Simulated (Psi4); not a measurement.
**CH4BI (SMILES CBI) at 3 levels**

Wanted: a comparison of 3 runs (BLYP/def2-SVPD, PBE/def2-SVPD, TPSS/def2-SVPD) of CH4BI. 

Program for the calculation: Psi4 1.11.

1 further run of the same task is left out (set aside as unsound or not needed).

### 1 The system as given

The species is CH4BI (7 atoms), meant as a singlet with charge 0. As SMILES, `CBI`. The C1–B2 distance was set to 2.009 Å, away from the relaxed value.

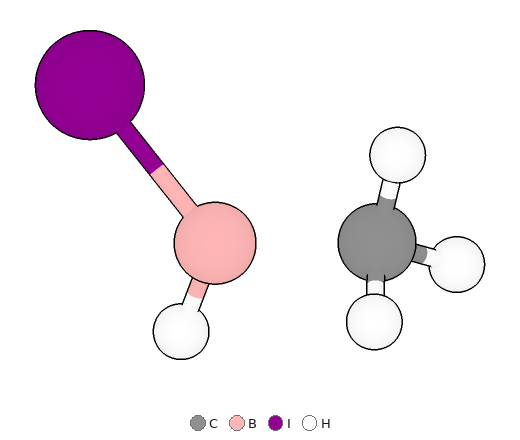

The structure, seen from a chosen angle (carbon grey, boron pink, iodine purple, hydrogen white).

### 2 Energy and gradient at BLYP/def2-SVPD (core potential) (run 1)

Input file ch4bi.xyz:

```xyz
7
CH4BI
C     -1.044381     0.071879    -0.608335
B      0.712300    -0.201900     0.327400
I      1.548000     1.263000     1.618000
H     -1.552381     1.011779    -0.396435
H     -0.880181    -0.008921    -1.690935
H     -1.713681    -0.762621    -0.363235
H      1.370000    -1.188400     0.204200
```

Input file run.py:

```python
import numpy as np
from ase.calculators.psi4 import Psi4
from ase.io import read

a = read('ch4bi.xyz')
calc = Psi4(atoms=a, method='blyp', basis='def2-SVPD', memory='1600MB', num_threads=1, charge=0, multiplicity=1, label='calc')
calc.psi4.set_options({'puream': True, 'e_convergence': 1e-09, 'd_convergence': 1e-08, 'scf_type': 'pk', 'dft_radial_points': 99, 'dft_spherical_points': 590})
a.calc = calc

forces = a.get_forces()
print(f'energy: {a.get_potential_energy():.6f} eV')
print('forces / eV A^-1')
print(np.round(forces, 5))
```

Command:

```console
$ python run.py
```

calc.dat:

```text
[...]
    !!!  WARNING: ECP capability is in beta. Please check occupations closely.  !!!
[...]
  Running in c1 symmetry.
[...]
  Nuclear repulsion =   91.813623413097417
[...]
  Multiplicity = 1
[...]
  Nalpha       = 20
  Nbeta        = 20
[...]
    Number of basis functions: 107
[...]
   @RKS iter   1:  -362.22663961301947   -1.86604e+00   9.74725e-03 ADIIS/DIIS
[...]
   @RKS iter  12:  -362.89116667641292   -8.66294e-11   9.28584e-09 DIIS
[...]
  @RKS Final Energy:  -362.89116667641292
   => Energetics <=
    Nuclear Repulsion Energy =             91.8136234130974174
    One-Electron Energy =                -786.6130487461091434
    Two-Electron Energy =                 364.8619895066615300
    DFT Exchange-Correlation Energy =     -32.9537308500627120
    Empirical Dispersion Energy =           0.0000000000000000
    VV10 Nonlocal Energy =                  0.0000000000000000
    Total Energy =                       -362.8911666764129222
[...]
  -Total Gradient:
     Atom            X                  Y                   Z
    ------   -----------------  -----------------  -----------------
       1       -0.057142157403     0.016469050686    -0.025656982551
       2        0.062564307542    -0.013443713486     0.031259152584
       3        0.000714388963    -0.004130897577    -0.001778921836
       4       -0.001547305777    -0.009598784670    -0.006499267612
       5       -0.006534621723    -0.001104964760     0.005625118469
       6        0.001058196870     0.005865752038    -0.006633130347
       7        0.000889599891     0.005952212762     0.003689742210
[...]
```

On the terminal:

```text
energy: -9874.771621 eV
forces / eV A^-1
[[ 2.93837 -0.84687  1.31934]
 [-3.21719  0.6913  -1.60741]
 [-0.03674  0.21242  0.09148]
 [ 0.07957  0.49359  0.33421]
 [ 0.33602  0.05682 -0.28926]
 [-0.05441 -0.30163  0.34109]
 [-0.04575 -0.30608 -0.18973]]
```

Run time: 19 s. Hardware: 1 thread of Intel Xeon 6975P-C (Granite Rapids), shared host; peak memory 0.63 GiB.

### 3 A single-point energy at PBE/def2-SVPD (core potential) (run 2)

Input file job.inp:

```
memory 1600 MB

molecule molecule1 {
  C
  B 1 R2
  I 2 R3 1 A3
  H 1 R4 2 A4 3 D4
  H 1 R5 4 A5 2 D5
  H 1 R6 4 A6 5 D6
  H 2 R7 1 A7 4 D7

  R2 = 2.0091
  R3 = 2.12367
  A3 = 122.21673
  R4 = 1.08921
  A4 = 115.77112
  D4 = -1.19269
  R5 = 1.097959
  A5 = 108.97017
  D5 = -122.67568
  R6 = 1.097464
  A6 = 109.1639
  D6 = -113.91851
  R7 = 1.192028
  A7 = 123.16595
  D7 = 179.03058
  units angstrom
  symmetry c1
  no_reorient
  no_com
}

set {
  basis                def2-SVPD
  reference            rks
  puream               true
  e_convergence        1e-09
  d_convergence        1e-08
  scf_type             pk
  dft_radial_points    99
  dft_spherical_points 590
}

energy("pbe")
```

Command:

```console
$ psi4 job.inp job.out -n 1
```

job.out:

```text
[...]
    !!!  WARNING: ECP capability is in beta. Please check occupations closely.  !!!
[...]
  Running in c1 symmetry.
[...]
  Nuclear repulsion =   91.813622270275786
[...]
  Multiplicity = 1
[...]
  Nalpha       = 20
  Nbeta        = 20
[...]
    Number of basis functions: 107
[...]
   @RKS iter   1:  -362.24979269079074   -1.86989e+00   9.49535e-03 ADIIS/DIIS
[...]
   @RKS iter  12:  -362.87254690473043   -8.27640e-11   8.31157e-09 DIIS
[...]
  @RKS Final Energy:  -362.87254690473043
   => Energetics <=
    Nuclear Repulsion Energy =             91.8136222702757863
    One-Electron Energy =                -786.6645914020975852
    Two-Electron Energy =                 364.9058048226407323
    DFT Exchange-Correlation Energy =     -32.9273825955493749
    Empirical Dispersion Energy =           0.0000000000000000
    VV10 Nonlocal Energy =                  0.0000000000000000
    Total Energy =                       -362.8725469047304273
[...]
 Multipole Moments:
 ------------------------------------------------------------------------------------
     Multipole            Electronic (a.u.)      Nuclear  (a.u.)        Total (a.u.)
 ------------------------------------------------------------------------------------
 L = 1.  Multiply by 2.5417464519 to convert [e a0] to [Debye]
 Dipole X            :          0.0200485           -0.0219947           -0.0019462
 Dipole Y            :        -28.5970771           28.6841499            0.0870728
 Dipole Z            :         37.0698453          -37.1466869           -0.0768415
 Magnitude           :                                                    0.1161468
[...]
```

It took 15 s on 1 thread of Intel Xeon 6975P-C (Granite Rapids), shared host; peak memory 0.62 GiB.

### 4 Energy and forces at TPSS/def2-SVPD (core potential) (run 3)

ch4bi.xyz is that of step 2.

Input file run_ase.py:

```python
import numpy as np
from ase.calculators.psi4 import Psi4
from ase.io import read

atoms = read('ch4bi.xyz')
calc = Psi4(atoms=atoms, method='tpss', basis='def2-SVPD', memory='1600MB', num_threads=1, charge=0, multiplicity=1, label='ch4bi', reference='rks')
calc.psi4.set_options({'puream': True, 'e_convergence': 1e-09, 'd_convergence': 1e-08, 'scf_type': 'pk', 'dft_radial_points': 99, 'dft_spherical_points': 590})
atoms.calc = calc

forces = atoms.get_forces()
print(f'energy: {atoms.get_potential_energy():.6f} eV')
print('forces / eV A^-1')
print(np.round(forces, 5))
```

Command:

```console
$ python run_ase.py
```

ch4bi.dat:

```text
[...]
    !!!  WARNING: ECP capability is in beta. Please check occupations closely.  !!!
[...]
  Running in c1 symmetry.
[...]
  Nuclear repulsion =   91.813623413097417
[...]
  Multiplicity = 1
[...]
  Nalpha       = 20
  Nbeta        = 20
[...]
    Number of basis functions: 107
[...]
   @RKS iter   1:  -362.33470189118333   -1.99429e+00   9.12936e-03 DIIS/ADIIS
[...]
   @RKS iter  12:  -362.90045573903967   -2.22258e-11   5.29996e-09 DIIS
[...]
  @RKS Final Energy:  -362.90045573903967
   => Energetics <=
    Nuclear Repulsion Energy =             91.8136234130974174
    One-Electron Energy =                -786.6176678381407328
    Two-Electron Energy =                 364.8730041925635419
    DFT Exchange-Correlation Energy =     -32.9694155065598622
    Empirical Dispersion Energy =           0.0000000000000000
    VV10 Nonlocal Energy =                  0.0000000000000000
    Total Energy =                       -362.9004557390396712
[...]
  -Total Gradient:
     Atom            X                  Y                   Z
    ------   -----------------  -----------------  -----------------
       1       -0.056742384293     0.016967555722    -0.025066984268
       2        0.062540320435    -0.015396336022     0.030199981978
       3        0.002571797873    -0.001023074879     0.001012828707
       4       -0.002992697566    -0.007652964259    -0.006319900388
       5       -0.006615231749    -0.001487353830     0.003349858589
       6       -0.000498429233     0.004149678443    -0.006581002781
       7        0.001737360257     0.004452201973     0.003410704455
[...]
```

On the terminal:

```text
energy: -9875.024390 eV
forces / eV A^-1
[[ 2.91781 -0.87251  1.289  ]
 [-3.21595  0.79171 -1.55295]
 [-0.13225  0.05261 -0.05208]
 [ 0.15389  0.39353  0.32498]
 [ 0.34017  0.07648 -0.17226]
 [ 0.02563 -0.21339  0.33841]
 [-0.08934 -0.22894 -0.17539]]
```

Wall time 40 s (1 thread of Intel Xeon 6975P-C (Granite Rapids), shared host); peak memory 0.63 GiB.

### 5 All runs side by side

```csv
run,level,task,energy (Eh),dipole moment (D),HOMO energy (eV),LUMO energy (eV),wall time
1,BLYP/def2-SVPD (core potential),gradient,-362.891167,0.30,-6.14,-2.84,19 s
2,PBE/def2-SVPD (core potential),energy,-362.872547,0.30,-6.31,-3.03,15 s
3,TPSS/def2-SVPD (core potential),gradient,-362.900456,0.40,-6.38,-2.84,40 s
```

### 6 Summary of results

| quantity | value |
| --- | --- |
| run 3: total energy | -362.90046 Eh |
| run 3: dipole moment | 0.40 D |
| run 3: HOMO energy | -6.38 eV |
| run 3: LUMO energy | -2.84 eV |
| run 3: HOMO–LUMO gap | 3.54 eV |
| run 3: largest force on an atom | 3.658 eV/Å |

In words: The dipole moment (its size) runs from 0.30 D (PBE/def2-SVPD) to 0.40 D (TPSS/def2-SVPD). The HOMO–LUMO gap runs from 3.27 eV (PBE/def2-SVPD) to 3.54 eV (TPSS/def2-SVPD). Totals of different functionals can't be ranked against each other. All runs together took 74 s, the longest 40 s.
